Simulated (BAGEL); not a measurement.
# HF/STO-3G (density fitting with qzvpp-jkfit) run of CH5AlS (SMILES C[S][AlH2])

What is the vertical ionisation energy of CH5AlS at HF/STO-3G (density fitting with qzvpp-jkfit)? 

The results are computed with BAGEL 1.2.2.

### 1 The molecule

CH5AlS: 8 atoms, total charge 0, spin state singlet. As SMILES, `C[S][AlH2]`. The shape is that of a PBE0-D4/def2-TZVP optimisation.

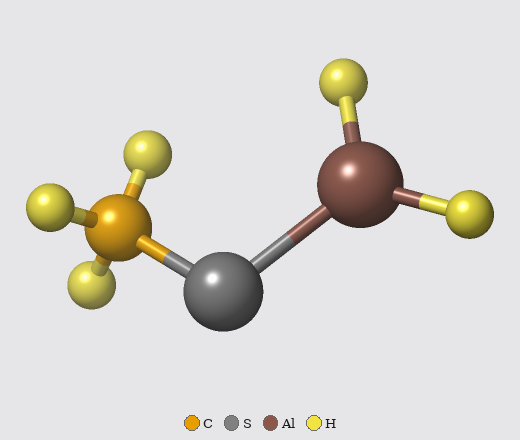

Viewed from a chosen angle; carbon amber, sulfur grey, aluminium brown, hydrogen yellow.

### 2 The energy at HF/STO-3G (density fitting with qzvpp-jkfit)

File calc.json:

```json
{ "bagel": [

{
  "title": "molecule",
  "basis": "sto-3g",
  "df_basis": "qzvpp-jkfit",
  "angstrom": true,
  "geometry": [
    { "atom": "C", "xyz": [      -0.724600,       1.053200,      -0.503600 ] },
    { "atom": "S", "xyz": [      -1.089900,      -0.442800,       0.469800 ] },
    { "atom": "Al", "xyz": [       0.859700,      -1.372400,       0.651800 ] },
    { "atom": "H", "xyz": [      -1.303700,       1.020900,      -1.425600 ] },
    { "atom": "H", "xyz": [       0.334900,       1.125300,      -0.747500 ] },
    { "atom": "H", "xyz": [      -1.020100,       1.927600,       0.074700 ] },
    { "atom": "H", "xyz": [       2.088300,      -0.637300,      -0.027600 ] },
    { "atom": "H", "xyz": [       0.947600,      -2.731800,       1.452200 ] }
  ]
},

{
  "title": "hf"
},

{
  "title": "print",
  "file": "orbitals.molden",
  "orbitals": true
}

]}
```

Launch:

```console
BAGEL_NUM_THREADS=1 BAGEL calc.json > calc.out
```

The program printed:

```text
* using 1 threads per process

  ===============================================================
  ===============================================================

  *** Geometry ***

  { "atom" : "C", "xyz" : [     -1.369296,      1.990260,     -0.951666 ] },
  { "atom" : "S", "xyz" : [     -2.059613,     -0.836771,      0.887793 ] },
  { "atom" : "Al", "xyz" : [      1.624598,     -2.593460,      1.231723 ] },
  { "atom" : "H", "xyz" : [     -2.463636,      1.929221,     -2.693994 ] },
  { "atom" : "H", "xyz" : [      0.632869,      2.126509,     -1.412570 ] },
  { "atom" : "H", "xyz" : [     -1.927710,      3.642636,      0.141163 ] },
  { "atom" : "H", "xyz" : [      3.946315,     -1.204322,     -0.052156 ] },
  { "atom" : "H", "xyz" : [      1.790704,     -5.162354,      2.744260 ] },

  Number of auxiliary basis functions:      421

  Since a DF basis is specified, we compute 2- and 3-index integrals:
    o Being stored without compression. Storage requirement is 0.003 GB

  Number of basis functions:       28
  Number of electrons      :       40

    * METHOD: MOLECULE                             0.10

  *** RHF ***

  === Nuclear Repulsion ===
   134.5723507519

      * DIIS with orbital gradients will be used.

  === RHF iteration (sto-3g) ===
      0       -672.46648316          0.01293170           0.01
      1       -672.52233502          0.00330430           0.01
      2       -672.52567531          0.00077426           0.01
      3       -672.52595144          0.00010813           0.01
      4       -672.52595560          0.00002565           0.01
      5       -672.52595598          0.00000457           0.01
      6       -672.52595599          0.00000079           0.01
      7       -672.52595599          0.00000021           0.01
      8       -672.52595599          0.00000004           0.01
      9       -672.52595599          0.00000001           0.01
    * SCF iteration converged.

    * Permanent dipole moment:
           (   -0.544999,     0.067948,     0.064849) a.u.

    * METHOD: HF                                   0.17

    * METHOD: PRINT                                0.00

  ===============================================================
```

It took 0.42 s on 1 thread of Arm Neoverse V2, shared host; peak memory 0.08 GiB.

### 3 The doublet cation, same level

File input.json:

```json
{ "bagel" : [

{
  "title" : "molecule",
  "basis" : "sto-3g",
  "df_basis" : "qzvpp-jkfit",
  "angstrom" : true,
  "geometry" : [
    { "atom" : "C", "xyz" : [   -0.724600,    1.053200,   -0.503600 ] },
    { "atom" : "S", "xyz" : [   -1.089900,   -0.442800,    0.469800 ] },
    { "atom" : "Al", "xyz" : [    0.859700,   -1.372400,    0.651800 ] },
    { "atom" : "H", "xyz" : [   -1.303700,    1.020900,   -1.425600 ] },
    { "atom" : "H", "xyz" : [    0.334900,    1.125300,   -0.747500 ] },
    { "atom" : "H", "xyz" : [   -1.020100,    1.927600,    0.074700 ] },
    { "atom" : "H", "xyz" : [    2.088300,   -0.637300,   -0.027600 ] },
    { "atom" : "H", "xyz" : [    0.947600,   -2.731800,    1.452200 ] }
  ]
},
{ "title" : "uhf", "charge" : 1, "nopen" : 1 },
{ "title" : "print", "file" : "orbitals.molden", "orbitals" : true }

]}
```

Launch:

```console
BAGEL_NUM_THREADS=1 BAGEL input.json > input.out
```

The program printed:

```text
* using 1 threads per process

  ===============================================================
  ===============================================================

  *** Geometry ***

  { "atom" : "C", "xyz" : [     -1.369296,      1.990260,     -0.951666 ] },
  { "atom" : "S", "xyz" : [     -2.059613,     -0.836771,      0.887793 ] },
  { "atom" : "Al", "xyz" : [      1.624598,     -2.593460,      1.231723 ] },
  { "atom" : "H", "xyz" : [     -2.463636,      1.929221,     -2.693994 ] },
  { "atom" : "H", "xyz" : [      0.632869,      2.126509,     -1.412570 ] },
  { "atom" : "H", "xyz" : [     -1.927710,      3.642636,      0.141163 ] },
  { "atom" : "H", "xyz" : [      3.946315,     -1.204322,     -0.052156 ] },
  { "atom" : "H", "xyz" : [      1.790704,     -5.162354,      2.744260 ] },

  Number of auxiliary basis functions:      421

  Since a DF basis is specified, we compute 2- and 3-index integrals:
    o Being stored without compression. Storage requirement is 0.003 GB

  Number of basis functions:       28
  Number of electrons      :       40

    * METHOD: MOLECULE                             0.10

  *** Open-shell HF ***

  === Nuclear Repulsion ===
   134.5723507519

      * DIIS with orbital gradients will be used.

  === UHF iteration (sto-3g) ===
      0       -672.28866040          0.02490312           0.02
      1       -672.34384221          0.00581077           0.02
      2       -672.34715756          0.00169038           0.02
      3       -672.34758809          0.00058755           0.02
      4       -672.34769794          0.00009821           0.02
      5       -672.34772262          0.00001987           0.02
      6       -672.34773125          0.00000371           0.02
      7       -672.34773426          0.00000210           0.02
      8       -672.34773601          0.00000110           0.02
      9       -672.34773657          0.00000036           0.02
     10       -672.34773658          0.00000020           0.02
     11       -672.34773658          0.00000009           0.02
     12       -672.34773658          0.00000006           0.02
     13       -672.34773658          0.00000004           0.02
     14       -672.34773658          0.00000003           0.02
     15       -672.34773658          0.00000001           0.02
     16       -672.34773658          0.00000001           0.02
    * SCF iteration converged.

    * S^2 (UHF) is 0.7566

    * Permanent dipole moment:
           (   -0.047109,    -0.120054,     0.081959) a.u.

    * METHOD: UHF                                  0.43

    * METHOD: PRINT                                0.00

  ===============================================================
```

Run time: 0.68 s. Hardware: 1 thread of Arm Neoverse V2, shared host; peak memory 0.08 GiB.

### 4 Outcome

At HF/STO-3G (density fitting with qzvpp-jkfit):

```
                                          quantity          value
                      singlet CH5AlS: total energy  -672.52596 Eh
                     singlet CH5AlS: dipole moment         1.41 D
                       singlet CH5AlS: HOMO energy       -6.26 eV
                       singlet CH5AlS: LUMO energy        8.64 eV
                     singlet CH5AlS: HOMO–LUMO gap       14.90 eV
                      doublet cation: total energy  -672.34774 Eh
                              doublet cation: ⟨S²⟩          0.757
vertical ionisation energy (to the doublet cation)       4.850 eV
```

In words: The vertical ionisation energy comes to 4.85 eV (112 kcal/mol). −ε(HOMO) before ionisation, 6.26 eV, is 1.41 eV above this ionisation energy. In a minimal basis such a difference can be off by several eV, whatever the method.
